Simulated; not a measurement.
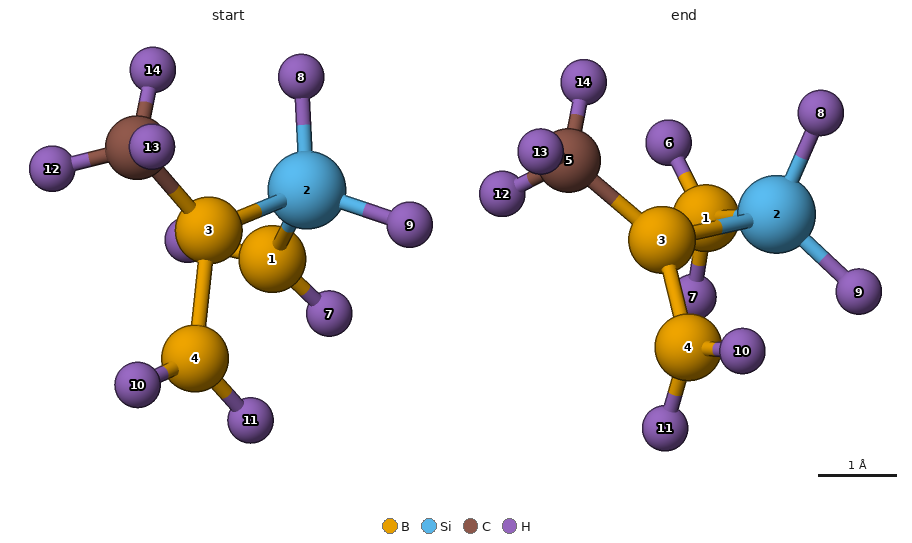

The structure of CH9B3Si before (left) and after (right) a relaxation, at one scale.

Style: ball-and-stick. Shown from a free direction.

The run prepares the start of a later molecular dynamics calculation, from a guessed geometry.

Computed with RKS BLYP-D4/STO-3G.

Input file:
```yaml
crystal:
  periodic: [false, false, false]
  atoms:
    - { symbol: B, position_ang: [-2.1143, -0.1117, 1.2819] }
    - { symbol: Si, position_ang: [-1.2263, -0.6403, -0.328] }
    - { symbol: B, position_ang: [0.5864, -0.0208, -0.2613] }
    - { symbol: B, position_ang: [1.6801, -0.5437, 0.9718] }
    - { symbol: C, position_ang: [1.1852, 0.9744, -1.361] }
    - { symbol: H, position_ang: [-2.2486, 1.0992, 1.5228] }
    - { symbol: H, position_ang: [-2.5987, -0.8683, 2.005] }
    - { symbol: H, position_ang: [-1.8463, -0.0501, -1.5162] }
    - { symbol: H, position_ang: [-1.2393, -2.088, -0.3707] }
    - { symbol: H, position_ang: [2.7291, -0.1853, 1.0565] }
    - { symbol: H, position_ang: [1.1788, -1.2983, 1.8134] }
    - { symbol: H, position_ang: [1.5449, 1.9226, -0.833] }
    - { symbol: H, position_ang: [1.9885, 0.5377, -1.8883] }
    - { symbol: H, position_ang: [0.3676, 1.2434, -2.064] }
basis:
  gaussian: { orbitals: STO-3G }
hamiltonian:
  xc: blyp
  dispersion: d4
relax:
  f_tol: 0.02
  max_steps: 40
scf:
  lower_state_search: "off"
```

Launched with:
```bash
dft run input.yaml --threads 1 --pin off --max-ram 2048MiB --backend cpu --events-out ev --progress --plain --runs-dir out
```

Summarise the run.

Answer. Over 33 accepted moves (37 points after the start) the energy falls by 129.3 kJ/mol. Largest force component: 3.7 eV/Å at the start, 0.011 eV/Å at the end. The line search rejected the trial steps at points 10, 17, 26, 36 of the run, counted from 0. The largest move after the best rigid fit is that of H10, 2.05 Å. By element the largest moves are H 2.05 Å, B 0.62 Å, C 0.62 Å, Si 0.39 Å. Among the contacts that change: B3–B4 1.729 → 1.598 Å, Si2–B3 1.917 → 2.013 Å, B4–H10 1.112 → 1.184 Å, B1–H6 1.242 → 1.180 Å. Among the angles between lasting bonds that change: B4–B3–C5 116.2° → 133.4°, Si2–B3–B4 121.7° → 106.6°, B3–B4–H11 114.4° → 121.8°. Among other motions, groups turn about B3–B4 by about 90°, Si2–B3 by about 55°, B1–Si2 by about 30°.

Limits of the set-up: STO-3G is a minimal basis, so the numbers are rough.

Run time: the BLYP-D4/STO-3G relaxation behind this (14 atoms in its input) took 86 s (wall time) on one thread of Arm Neoverse V1, with a peak memory of 0.11 GiB. The host was shared, so the time is rough. The program was a development build.
